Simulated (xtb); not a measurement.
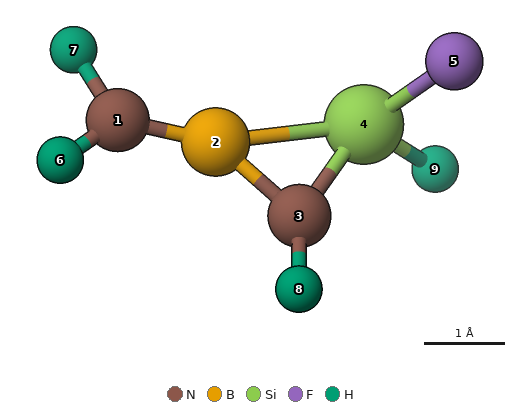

Fig. 1: The starting structure (ball-and-stick view, seen at a tilt; atoms are numbered from 1 in the order of the input). Bond lengths as drawn: B–N 1.28 to 1.42 Å, B–Si 1.99 Å, F–Si 1.69 Å, H–N 0.97 to 1.13 Å, H–Si 1.46 Å and N–Si 1.65 Å.

**BSiN₂H₄F: geometry relaxation (part 1 of 2)**

BSiN₂H₄F, SMILES NB1N[SiH]1F, computed with GFN0-xTB (xtb 6.7.1 later snapshot).

The atoms were displaced at random from an optimised geometry.

### Log
```
* xtb version 6.7.1
   ID    Z sym.   atoms
    1    7 N      1, 3
    2    5 B      2
    3   14 Si     4
    4    9 F      5
    5    1 H      6-9

           -------------------------------------------------
          |                Calculation Setup                |
           -------------------------------------------------

          program call               : xtb mol.xyz --opt crude --gfn0 -P 1
          coordinate file            : mol.xyz
          omp threads                :                     1

########################################################################
[WARNING] Please study the warnings concerning your input carefully
-1- prog_main_parseArguments: The use of '--gfn0' is discouraged, please use '--gfn 0' next time
########################################################################

           -------------------------------------------------
          |                 G F N 0 - x T B                 |
           -------------------------------------------------

      * Hamiltonian:
        H0-scaling (s, p, d)           2.000000    2.486800    2.270000
        zeta-weighting                 1.000000
      * Dispersion:
        s8                             2.850000
        a1                             0.800000
        a2                             4.600000
        s9                             0.000000
      * Repulsion:
        kExp                           1.500000
        rExp                           1.000000
      * Coulomb:
        alpha                          0.000000
        third order                    atomic
        anisotropic                    false
      * Polar bond correction:
        rad-shift                      0.053700
        strength                      -0.012900
        en-exp                         3.484700
        en-scale                       0.509700

          ...................................................
          :                      SETUP                      :
          :.................................................:
          :  # basis functions                  34          :
          :  # atomic orbitals                  33          :
          :  # shells                           19          :
          :  # electrons                        28          :
          :  electronic temp.          300.0000000     K    :
          :  accuracy                    1.0000000          :
          :  -> integral cutoff          0.2500000E+02      :
          :  -> integral neglect         0.1000000E-07      :
          ...................................................
  Checking positiv definite overlap ...  done.

         #    Occupation            Energy/Eh            Energy/eV
      -------------------------------------------------------------
         1        2.0000           -0.8149325             -22.1754
       ...           ...                  ...                  ...
         8        2.0000           -0.4815435             -13.1035
         9        2.0000           -0.4775333             -12.9943
        10        2.0000           -0.4536648             -12.3448
        11        2.0000           -0.4452703             -12.1164
        12        2.0000           -0.4429596             -12.0535
        13        2.0000           -0.4391103             -11.9488
        14        2.0000           -0.3638335              -9.9004 (HOMO)
        15                         -0.2495231              -6.7899 (LUMO)
        16                         -0.2272827              -6.1847
        17                         -0.1935172              -5.2659
        18                         -0.1788314              -4.8662
        19                         -0.1678512              -4.5675
       ...                                ...                  ...
        33                          1.0965633              29.8390
      -------------------------------------------------------------
                  HL-Gap            0.1143104 Eh            3.1105 eV
             Fermi-level            0.0000000 Eh            0.0000 eV

 EHT (total)                   0 d,  0 h,  0 min,  0.002 sec
 EHT setup                      ...        0 min,  0.000 sec (  2.450%)
 Coordination number            ...        0 min,  0.000 sec (  1.158%)
 EEQ model density              ...        0 min,  0.000 sec (  1.212%)
 D4 Dispersion                  ...        0 min,  0.000 sec (  5.486%)
 Integral evaluation            ...        0 min,  0.001 sec ( 24.562%)
 Cholesky factorization         ...        0 min,  0.000 sec (  3.214%)
 Zeroth order Hamiltonian       ...        0 min,  0.000 sec ( 16.509%)
 Gradient calculation           ...        0 min,  0.001 sec ( 39.944%)

         :::::::::::::::::::::::::::::::::::::::::::::::::::::
         ::                     SUMMARY                     ::
         :::::::::::::::::::::::::::::::::::::::::::::::::::::
         :: total energy             -15.069882676664 Eh    ::
         :: gradient norm              0.205083047163 Eh/a0 ::
         :: HOMO-LUMO gap              3.110545432493 eV    ::
         ::.................................................::
         :: H0 energy                -15.051255692773 Eh    ::
         :: repulsion energy           0.177492878918 Eh    ::
         :: electrostat energy        -0.180730197589 Eh    ::
         :: -> Gsolv                   0.000000000000 Eh    ::
         ::    -> Gsasa                0.000000000000 Eh    ::
         ::    -> Gshift               0.000000000000 Eh    ::
         :: dispersion energy         -0.002011865115 Eh    ::
         :: short-range corr.         -0.013377800106 Eh    ::
         :: add. restraining           0.000000000000 Eh    ::
         :: total charge               0.000000000000 e     ::
         :::::::::::::::::::::::::::::::::::::::::::::::::::::

      -----------------------------------------------------------
     |                   =====================                   |
     |                        A N C O P T                        |
     |                   =====================                   |
     |               Approximate Normal Coordinate               |
     |                Rational Function Optimizer                |
      -----------------------------------------------------------

          ...................................................
          :                      SETUP                      :
          :.................................................:
          :   optimization level             crude          :
          :   max. optcycles                   200          :
          :   ANC micro-cycles                  20          :
          :   degrees of freedom                21          :
          :.................................................:
          :   RF solver                   davidson          :
          :   write xtbopt.log                true          :
          :   linear?                        false          :
          :   energy convergence         0.5000000E-03 Eh   :
          :   grad. convergence          0.1000000E-01 Eh/α :
          :   maximum RF displ.          1.0000000          :
          :   Hlow (freq-cutoff)         0.1000000E-01      :
          :   Hmax (freq-cutoff)         5.0000000          :
          :   S6 in model hess.         20.0000000          :
          ...................................................

generating ANC from exact Hessian ...
Using Lindh-Hessian (1995)
 Shifting diagonal of input Hessian by    9.2602029432959799E-003
 Lowest  eigenvalues of input Hessian
    0.000000    0.000000    0.000000    0.000000    0.000000    0.000000
    0.010000    0.010434    0.015073    0.017752    0.028436    0.045351
    0.055819    0.059173    0.102439    0.132378    0.163883    0.265737
 Highest eigenvalues
    0.869485    1.069941    1.240461    1.496904    1.880648    2.331593

........................................................................
.............................. CYCLE    1 ..............................
........................................................................
     Diagonalization            ...        0 min,  0.000 sec
 * total energy  :   -15.0698827 Eh     change        0.0000000E+00 Eh
   gradient norm :     0.2050830 Eh/α   predicted     0.0000000E+00 (   0.00%)
   displ. norm   :     0.2281622 α      lambda       -0.3084942E-01
   maximum displ.:     0.1345091 α      in ANC's #4, #13, #20, ...

........................................................................
.............................. CYCLE    2 ..............................
........................................................................
     Diagonalization            ...        0 min,  0.000 sec
 * total energy  :   -15.0939337 Eh     change       -0.2405107E-01 Eh
   gradient norm :     0.1185211 Eh/α   predicted    -0.1622769E-01 ( -32.53%)
   displ. norm   :     0.3734207 α      lambda       -0.2619955E-01
   maximum displ.:     0.1999483 α      in ANC's #4, #13, #20, ...

........................................................................
.............................. CYCLE    3 ..............................
........................................................................
     Diagonalization            ...        0 min,  0.000 sec
 * total energy  :   -15.0974669 Eh     change       -0.3533159E-02 Eh
   gradient norm :     0.1193223 Eh/α   predicted    -0.1492645E-01 ( 322.47%)
   displ. norm   :     0.2190337 α      lambda       -0.1429235E-01
   maximum displ.:     0.1151931 α      in ANC's #2, #1, #13, ...

........................................................................
.............................. CYCLE    4 ..............................
........................................................................
     Diagonalization            ...        0 min,  0.000 sec
 * total energy  :   -15.1040499 Eh     change       -0.6582976E-02 Eh
   gradient norm :     0.0279280 Eh/α   predicted    -0.7489013E-02 (  13.76%)
   displ. norm   :     0.2883750 α      lambda       -0.2931957E-02
   maximum displ.:     0.2319819 α      in ANC's #4, #3, #2, ...

........................................................................
.............................. CYCLE    5 ..............................
........................................................................
     Diagonalization            ...        0 min,  0.000 sec
 * total energy  :   -15.1050275 Eh     change       -0.9776184E-03 Eh
   gradient norm :     0.0289798 Eh/α   predicted    -0.1587889E-02 (  62.42%)
   displ. norm   :     0.2423883 α      lambda       -0.2326370E-02
   maximum displ.:     0.1846658 α      in ANC's #2, #4, #6, ...

........................................................................
.............................. CYCLE    6 ..............................
........................................................................
     Diagonalization            ...        0 min,  0.000 sec
 * total energy  :   -15.1061496 Eh     change       -0.1122120E-02 Eh
   gradient norm :     0.0158456 Eh/α   predicted    -0.1231523E-02 (   9.75%)
   displ. norm   :     0.1496956 α      lambda       -0.8174357E-03
   maximum displ.:     0.0761012 α      in ANC's #1, #2, #4, ...

........................................................................
.............................. CYCLE    7 ..............................
........................................................................
     Diagonalization            ...        0 min,  0.000 sec
 * total energy  :   -15.1065220 Eh     change       -0.3723977E-03 Eh
   gradient norm :     0.0133789 Eh/α   predicted    -0.4178773E-03 (  12.21%)
   displ. norm   :     0.1097379 α      lambda       -0.4026478E-03
   maximum displ.:     0.0615729 α      in ANC's #7, #5, #8, ...

........................................................................
.............................. CYCLE    8 ..............................
........................................................................
     Diagonalization            ...        0 min,  0.000 sec
 * total energy  :   -15.1068354 Eh     change       -0.3134276E-03 Eh
   gradient norm :     0.0074809 Eh/α   predicted    -0.2037498E-03 ( -34.99%)
   displ. norm   :     0.1711130 α      lambda       -0.3995101E-03
   maximum displ.:     0.1087588 α      in ANC's #7, #5, #8, ...

   *** GEOMETRY OPTIMIZATION CONVERGED AFTER 8 ITERATIONS ***

------------------------------------------------------------------------
 total energy gain   :        -0.0369528 Eh      -23.1882 kcal/mol
 total RMSD          :         0.2084417 a0        0.1103 Å
 total power (kW/mol):       -12.1274341 (step)-4585.1117 (real)
------------------------------------------------------------------------

 ANCopt (total)                0 d,  0 h,  0 min,  0.021 sec
 optimizer setup                ...        0 min,  0.000 sec (  0.335%)
 model hessian                  ...        0 min,  0.000 sec (  1.514%)
 ANC generation                 ...        0 min,  0.000 sec (  0.892%)
 coordinate transformation      ...        0 min,  0.000 sec (  0.251%)
 single point calculation       ...        0 min,  0.017 sec ( 78.711%)
 optimization log               ...        0 min,  0.003 sec ( 13.638%)
 hessian update                 ...        0 min,  0.000 sec (  0.203%)
 rational function              ...        0 min,  0.001 sec (  2.646%)

================
 final structure:
================
9
 xtb: 6.7.1
N            0.88616060934410        0.49505585168892       -1.53878465734655
B            0.22180129576426        0.20956076571304       -0.36041936869429
N            0.08303446976915       -0.98164316657503        0.45108512155463
Si          -0.84611340201697        0.34481399576617        1.21878376284354
F           -2.43690365822662       -0.00653042145729        1.16406354536713
H            1.42275834735540       -0.17150965265971       -2.05494991535600
H            0.87647048537276        1.39730399296837       -1.95585430519486
H            0.34184851122962       -1.94945233215686        0.47263113051957
H           -0.47289665859166        0.55731096671236        2.57203468630691

 Bond Distances (Angstroems)
```

Timing: the xtb run behind this (9 atoms in its input) took 0.06 s (wall time) on one thread of Arm Neoverse N1. Launch command: `xtb mol.xyz --opt crude --gfn0 -P 1 > mol.out 2> xtb.err`. The host was shared with other jobs.
